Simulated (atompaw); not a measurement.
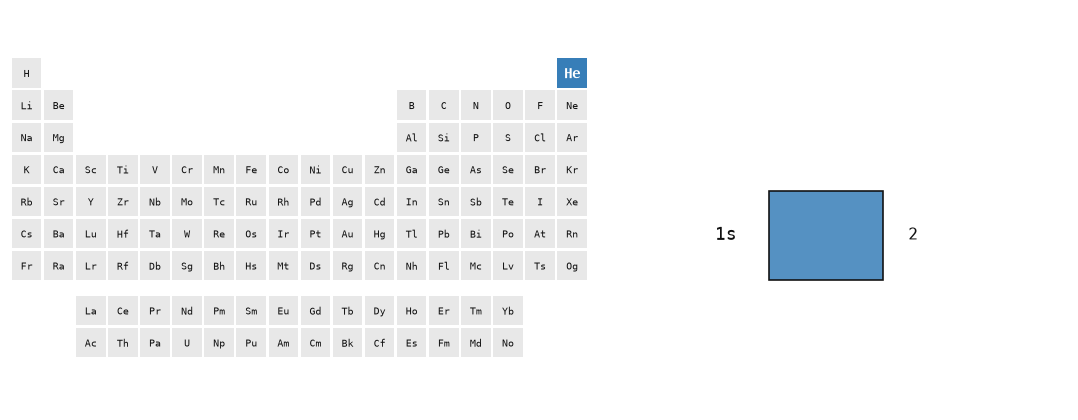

**Figure 1.** Left, the place of helium in the periodic table; right, the valence shells of the reference configuration: a box for each of the 2l + 1 orbitals, shaded by the share of the shell that is filled, with the electron count at the right.

He: pseudopotential generation

- system: helium (He, Z = 2), core none, reference valence 1s2, valence charge 2.
- method: PAW (atompaw) potential, LDA (PW92), scalar-relativistic, made with atompaw 4.2.0.5

## The input
```
He 2
LDA-PW scalarrelativistic loggrid 1500 logderivrange -3 5 201
1 0 0 0 0 0
0 0 0
v
1
0.45 0.35 0.40 0.34
y
4.15
n
y
0.45
n
custom polynom vanderbiltortho besselshape
bessel
0.45
0.45
0.45
```

The lines that ask for output files, and the closing END, are left off the end of the input.

Hardware: 1 CPU thread, shared host.

Launched with:
```bash
atompaw < He.input > He.log
```

## Output
```
 Completed calculations for He (AE)

 Exchange-correlation type: LDA, Perdew-Wang correlation

 Radial integration grid is logarithmic
 r0 =   3.3613967E-03 h =   6.7227934E-03   n =      1500 rmax =   8.0000000E+01

 Scalar relativistic calculation

 AEatom converged in  19 iterations
   nz     =   2.00
   delta  =       1.871067334933E-17

 All Electron Orbital energies:
  n  l      occupancy      energy
  1  0      2.0000000E+00 -1.1405474E+00

 Total energy
   Total                    :       -5.66917169110440

 ---
 Completed calculations for He (SC)

 Exchange-correlation type: LDA, Perdew-Wang correlation

 Radial integration grid is logarithmic
 r0 =   3.3613967E-03 h =   6.7227934E-03   n =      1500 rmax =   8.0000000E+01

 Scalar relativistic calculation

 SCatom converged in   1 iterations
   nz     =   2.00
   delta  =       3.342236828596E-18

 Valence Electron Orbital energies:
  n  l      occupancy      energy
   1  0      2.0000000E+00 -1.1405474E+00

 Total energy
   Total                    :       -5.66917169110226
   Valence                  :       -5.66917169110226

 PAW parameters:
       lmax =            1
         rc =   0.44845368648574152
        irc =          730
   rc_shape =   0.34895500177227884
    rc_vloc =   0.39965832573464566
    rc_core =   0.33960705227383714
   Vloc: truncated form - Vps(r)=A.sin(qr)/r for r<rc
   Projector type: polynomial pseudization + Vanderbilt ortho.
   Bessel compensation charge shape zeroed at   3.4896E-01

 Number of basis functions     3
 No.   n  nodes  l      Energy         Cp coeff         Occ
  1    1    0    0   -0.1140547E+01  0.5416068E+04  0.2000000E+01
  2  999    1    0    0.4150000E+01  0.2733391E+04  0.0000000E+00
  3  999    0    1    0.4500000E+00 -0.1479355E+02  0.0000000E+00

 Eigenvalues of overlap operator (in the basis of projectors):
    1        2.69795634E+00
    2        3.89093025E+01
    3        6.34620317E+03

 Orbital leakage outside PAW augmentation regions
   orb  is_core?  %out_of_sphere
   1 0    F          80.77

 Summary of PAW energies
   Total valence energy     :     -5.66928403090088
   Smooth energy            :     17.70522542657882
   One center               :    -23.37450945747970
   Smooth kinetic           :      5.23021828734398
   Vloc energy              :      0.75932701510915
   Smooth exch-corr         :     -1.91418310551929
   One-center xc            :     -0.03156697762217
```

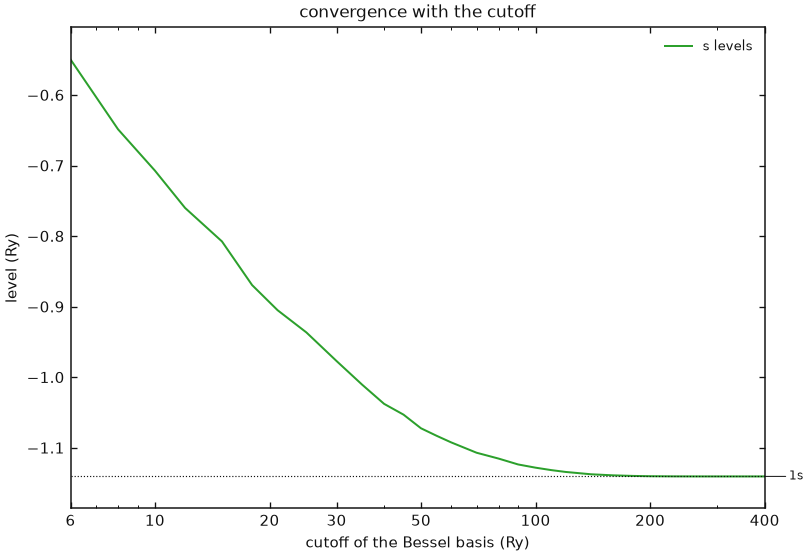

**Figure 2.** The pseudo-atom Hamiltonian at the reference potential is diagonalised in spherical Bessel functions (20 bohr box) up to the cutoff. Curves: the lowest levels of each channel that holds a bound state. Dotted lines: the all-electron valence levels.

- Ghost states: no ghost state below the valence levels in the s, p, d, f channels. The curves of the valence states settle on the dotted lines.
- All-electron valence levels: 1s: -1.14 Ry.

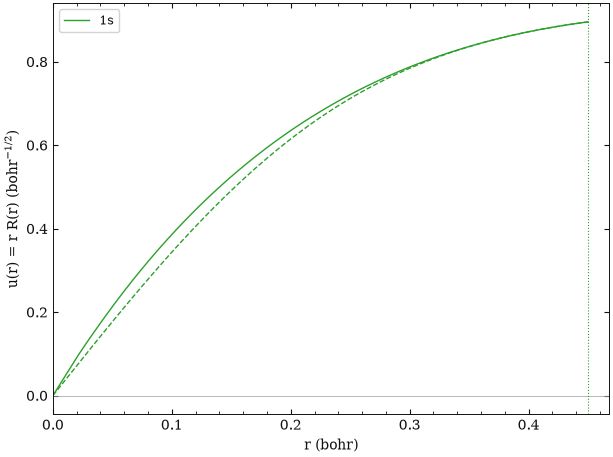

**Figure 3.** Partial waves u(r) = r R(r), all-electron (solid) and pseudo (dashed). Dotted lines mark the matching radii. Pseudo-waves: 1s has no node.

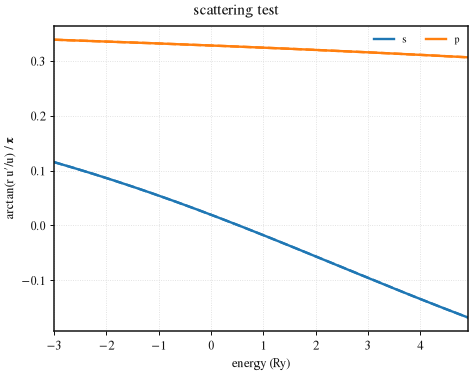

**Figure 4.** Unwrapped phase arctan(r u′/u) in units of π against energy, all-electron (solid) and pseudo (dashed); the pseudo phase is matched to the all-electron one at the reference energy. Here u = r R(r).

- Ghost states: the plot shows none: the two phases stay within 0.01 rad of each other in all channels drawn. The separate test gives: no ghost state below the valence levels in the s, p, d, f channels.
- Poles, where the radial function vanishes at the test radius: s: all-electron at no energy in the range, pseudo at no energy in the range; p: all-electron at no energy in the range, pseudo at no energy in the range.
- Range over which the phases agree within 0.05 rad: s: over the whole range drawn; p: over the whole range drawn.

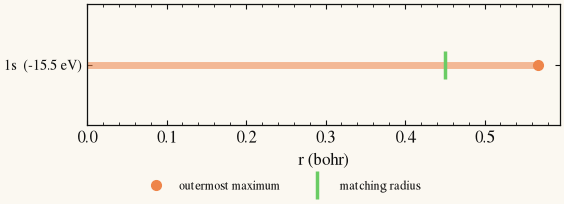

**Figure 5.** Outer shells of the all-electron reference atom: each bar runs from the outermost node (or the nucleus) to the outermost maximum of u(r); the tick is the radius chosen for the pseudo-wave. Shells without a tick have no pseudo-wave of their own. Levels, nodes and maxima are from ld1.x, scalar-relativistic.

- Radii against the shells: 1s: 0.45 bohr, inside the maximum.

## Summary

- outcome: generated
- cutoffs needed: 140 Ry and 200 Ry (the cutoffs, on a coarse ladder, from which the occupation-weighted sum of valence levels, in a spherical-Bessel basis at the reference potential, stays within 10 and 1 mRy of its value at 400 Ry); ghost states and empty shells don't enter this sum
- ghost test: no ghost state below the valence levels in the s, p, d, f channels (spherical-Bessel basis up to 400 Ry, 20 bohr box)
- lowest eigenvalue of the overlap operator S in a Bessel basis (separate test): 0.99 (s channel)
- overlap eigenvalues printed by atompaw (projector basis): 2.7, 38.9, 6.35e+03
- share of each valence orbital outside the PAW sphere: 1s 81 %
- range over which the phases arctan(r u′/u) at the test radius agree within 0.05 rad (a looser test near the poles than one of phase shifts): s: over the whole range computed; p: over the whole range computed
- valence energy, all-electron and PAW: −5.6692 and −5.6693 Ry

Time and hardware: the atompaw run behind this took 0.17 s (wall time) on one thread (processor not recorded).
